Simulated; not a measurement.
CH$_{7}$GaO$_{2}$: several calculations on one system

## 1. Relaxation

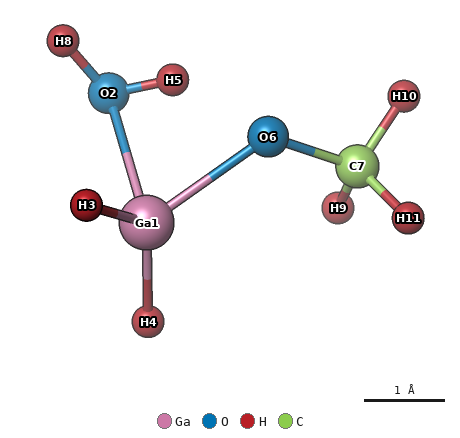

Starting structure of CH7GaO2 (started from a transition state, displaced along its imaginary mode). Style: ball-and-stick. Shown at a tilt.

These are results of RKS PBE0-D4/def2-TZVP, not measurements.

Input file:
```yaml
crystal:
  periodic: [false, false, false]
  atoms:
    - {symbol: Ga, position_ang: [-0.870552, -0.342523, -1.059589]}
    - {symbol: O, position_ang: [0.475963, -1.730858, -0.329232]}
    - {symbol: H, position_ang: [-0.643669, -0.316115, -2.621870]}
    - {symbol: H, position_ang: [-2.197109, -0.504258, -0.261036]}
    - {symbol: H, position_ang: [0.835616, -0.982132, -0.103969]}
    - {symbol: O, position_ang: [0.480432, 0.579614, -0.110879]}
    - {symbol: C, position_ang: [0.256217, 1.223332, 1.104554]}
    - {symbol: H, position_ang: [1.050612, -2.161847, -0.972528]}
    - {symbol: H, position_ang: [-0.420206, 0.662970, 1.770907]}
    - {symbol: H, position_ang: [1.205064, 1.353348, 1.645806]}
    - {symbol: H, position_ang: [-0.172368, 2.218467, 0.937737]}
basis:
  gaussian: {orbitals: def2-TZVP}
hamiltonian: {xc: pbe0, dispersion: d4}
relax: {f_tol: 0.005, max_steps: 200}
```

Command:
```bash
dft run in.yaml --threads 8 --pin off --events-out ev --progress --plain --max-ram 19148MiB
```

Q: Predict the outcome.

A: Over 12 accepted moves (13 points after the start) the energy falls by 0.700 eV. The largest force component goes from 8.7 to 0.0035 eV/Å. The line search rejected the trial step at point 6 of the run, counted from 0. The atom that moves furthest after the best rigid fit is H9 (0.35 Å). Largest moves by element: H 0.35 Å, O 0.28 Å, C 0.13 Å, Ga 0.11 Å. Some distances before and after: O2–H5 0.861 → 0.984 Å, Ga1–O2 2.067 → 2.145 Å, Ga1–O6 1.891 → 1.848 Å, Ga1–H3 1.579 → 1.566 Å. Bond angles that change, for instance: O2–Ga1–O6 71.6° → 79.0°, Ga1–O2–H5 77.3° → 84.4°, O2–Ga1–H3 105.5° → 99.9°. Cost: 24 s on 8 threads of Intel Xeon Platinum 8488C (shared host).

The structure at the end:

```xyz
11

Ga   -0.8332   -0.3247   -0.9579
O     0.5072   -1.9395   -0.5166
H    -0.6558   -0.2442   -2.5116
H    -2.1421   -0.5939   -0.1435
H     1.0403   -1.2459   -0.0672
O     0.4782    0.5558    0.0008
C     0.1981    1.3407    1.1256
H     1.0164   -2.2507   -1.2718
H    -0.6288    0.9396    1.7295
H     1.0844    1.3935    1.7678
H    -0.0646    2.3692    0.8448
```

The end point in the same view:

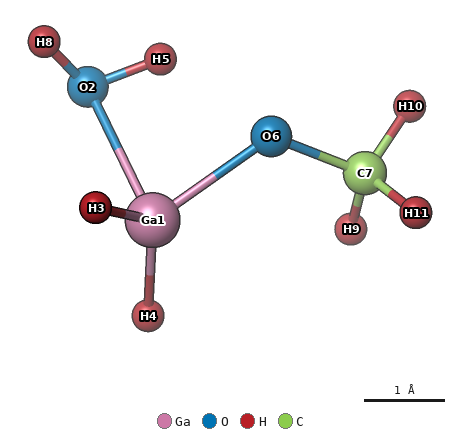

## 2. Relaxation

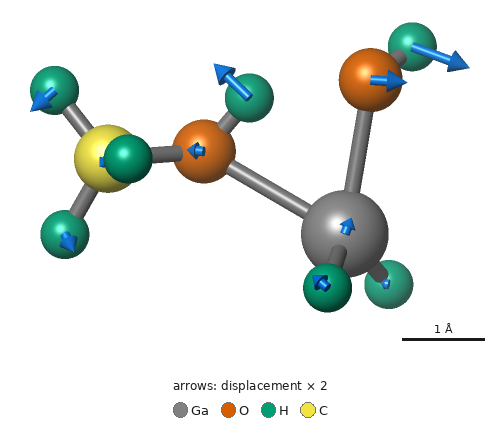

A relaxation of CH$_{7}$GaO$_{2}$ (started from a transition state, displaced along its imaginary mode). The starting structure is drawn; blue arrows show the displacements, 2 times their true length. The two geometries are superimposed by the best rigid fit.

Style: ball-and-stick. Shown at a tilt.

All numbers below come from RKS PBE0-D4/def2-TZVP. Set-up: force threshold 0.005 eV/Å; at most 200 steps.

### Which element moves most?

Hydrogen: up to 0.38 Å, against 0.23 Å for oxygen.

### What happened in the run?

The atom that moves furthest after the best rigid fit is an H atom (0.38 Å). By element the largest moves are H 0.38 Å, O 0.23 Å, Ga 0.11 Å, C 0.08 Å. Near-neighbour distances that change, for instance: H–O 0.885 → 0.977 Å, Ga–O 2.039 → 2.130 Å, Ga–O 1.917 → 1.845 Å, Ga–H 1.554 → 1.567 Å. Among the angles between lasting bonds that change: O–Ga–O 70.5° → 81.0°, Ga–O–H 77.8° → 87.0°, H–Ga–O 105.5° → 99.5°. The energy falls by 0.587 eV in 13 accepted moves (15 points after the start). The largest force component goes from 8 to 0.0018 eV/Å. The line search rejected the trial steps at points 5, 8 of the run, counted from 0.

## 3. Reaction

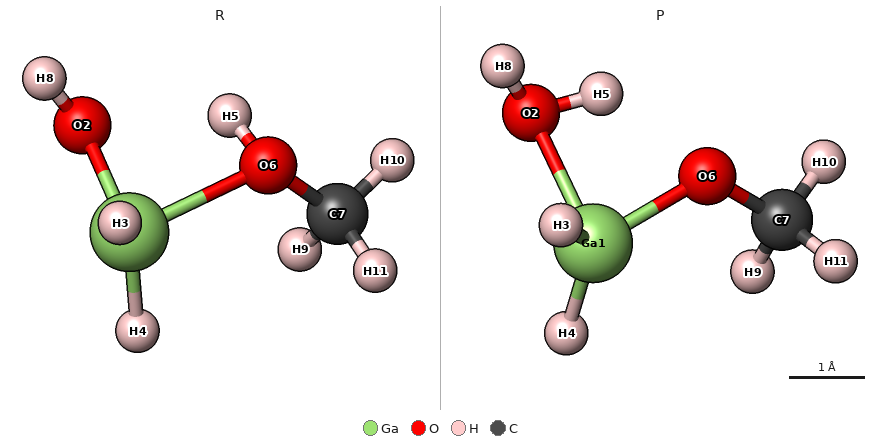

Reactant (R) and product (P) of one elementary step of CH₇GaO₂. Style: ball-and-stick. Shown at a tilt.

Stationary points at PBE0-D4/def2-TZVP, single-point energies with CAM-B3LYP-D4, wB97X-V, B2PLYP (def2-TZVPP where no basis is named). The energies are electronic, without zero-point or thermal terms, and both ends are the minima reached downhill from the saddle, with any fragments still in contact.

R:
```xyz
11

Ga   -0.7919   -0.6408   -1.1101
O     0.3135   -1.9964   -0.5245
H    -0.6289   -0.2328   -2.6141
H    -2.0551   -0.4306   -0.2062
H     1.0621   -0.3134    0.2047
O     0.6187    0.5273   -0.0217
C     0.2497    1.2390    1.1562
H     0.7758   -2.4584   -1.2248
H    -0.4093    0.6417    1.7909
H     1.1439    1.5284    1.7115
H    -0.2783    2.1361    0.8379
```

P:
```xyz
11

Ga   -0.8337   -0.3267   -0.9568
O     0.5096   -1.9391   -0.5156
H    -0.6581   -0.2471   -2.5108
H    -2.1413   -0.5973   -0.1408
H     1.0422   -1.2443   -0.0673
O     0.4773    0.5565   -0.0001
C     0.1972    1.3419    1.1243
H     1.0186   -2.2501   -1.2710
H    -0.6285    0.9400    1.7294
H     1.0841    1.3966    1.7655
H    -0.0674    2.3697    0.8430
```

What is the transition state like, and how high is the barrier?

From R over the saddle to P, a bond forms: O2–H5 (1.98 → 1.20 → 0.98 Å). A bond breaks: H5–O6 (0.98 → 1.24 → 1.89 Å). Bonds that stay but change much: Ga1–O2 (1.84 → 1.99 → 2.14 Å), Ga1–O6 (2.13 → 1.96 → 1.85 Å). The saddle has one imaginary mode, 873i cm⁻¹. With CAM-B3LYP-D4 the barrier is 7.7 kcal/mol from R and 4.7 kcal/mol from P, and P lies 2.9 kcal/mol above R.

| level | barrier from R (kcal/mol) | barrier from P (kcal/mol) | P less R (kcal/mol) |
| --- | --- | --- | --- |
| CAM-B3LYP-D4 | 7.7 | 4.7 | 2.9 |
| wB97X-V | 8.1 | 5.2 | 3.0 |
| B2PLYP | 8.0 | 5.1 | 2.9 |

Saddle geometry:

```xyz
11

Ga   -0.8665   -0.4516   -1.0918
O     0.4354   -1.7739   -0.3681
H    -0.6501   -0.2953   -2.6295
H    -2.1841   -0.4961   -0.2568
H     0.8132   -0.6956   -0.0178
O     0.5202    0.5080   -0.0835
C     0.2718    1.2010    1.1181
H     1.0275   -2.1908   -0.9985
H    -0.4216    0.6592    1.7725
H     1.2124    1.3527    1.6549
H    -0.1582    2.1824    0.9004
```

The saddle point in the same view, with dashed sticks for the bonds that form or break:

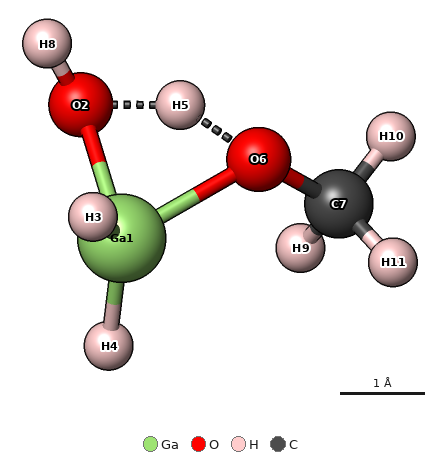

## 4. Reaction

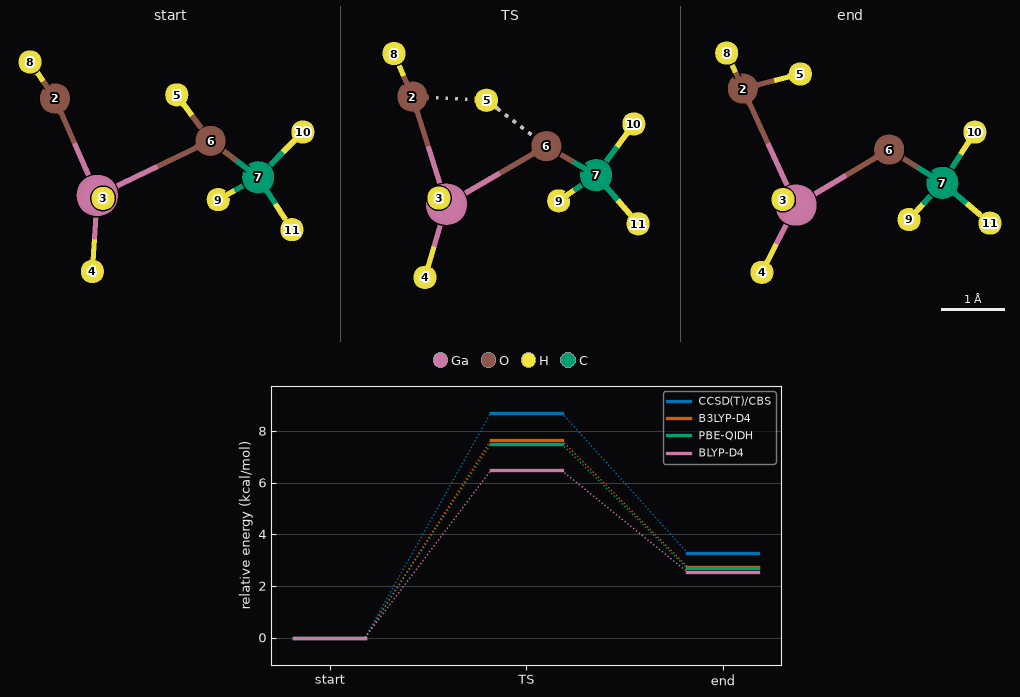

A reaction step of CH7GaO2, with its energy diagram. A ball-and-stick model, seen at a tilt. Dashed sticks mark bonds that form or break.

Stationary points at PBE0-D4/def2-TZVP, single-point energies with CCSD(T)/CBS, B3LYP-D4, PBE-QIDH, BLYP-D4 (def2-TZVPP where no basis is named). The energies are electronic, without zero-point or thermal terms, and both ends are the minima reached downhill from the saddle, with any fragments still in contact. CCSD(T)/CBS stands for a frozen-core estimate: MP2 correlation extrapolated from def2-TZVPP and def2-QZVPP, CCSD(T) minus MP2 from the smaller set.

What happens, and what does it cost?

Answer. From the start over the saddle to the end, a bond forms: H–O (1.98 → 1.20 → 0.98 Å). A bond breaks: H–O (0.98 → 1.24 → 1.89 Å). Bonds that stay but change much: Ga–O (1.84 → 1.99 → 2.14 Å), Ga–O (2.13 → 1.96 → 1.85 Å). The saddle has one imaginary mode, 873i cm⁻¹. With CCSD(T)/CBS the barrier is 8.7 kcal/mol from the start and 5.4 kcal/mol from the end, and the end lies 3.3 kcal/mol above the start.

```tsv
level	barrier from the start (kcal/mol)	barrier from the end (kcal/mol)	the end less the start (kcal/mol)
CCSD(T)/CBS	8.7	5.4	3.3
B3LYP-D4	7.6	4.9	2.7
PBE-QIDH	7.5	4.8	2.7
BLYP-D4	6.5	3.9	2.5
```

Against CCSD(T)/CBS, B3LYP-D4 comes closest on the barrier from the start (−1.1 kcal/mol) and BLYP-D4 misses most (−2.2 kcal/mol).
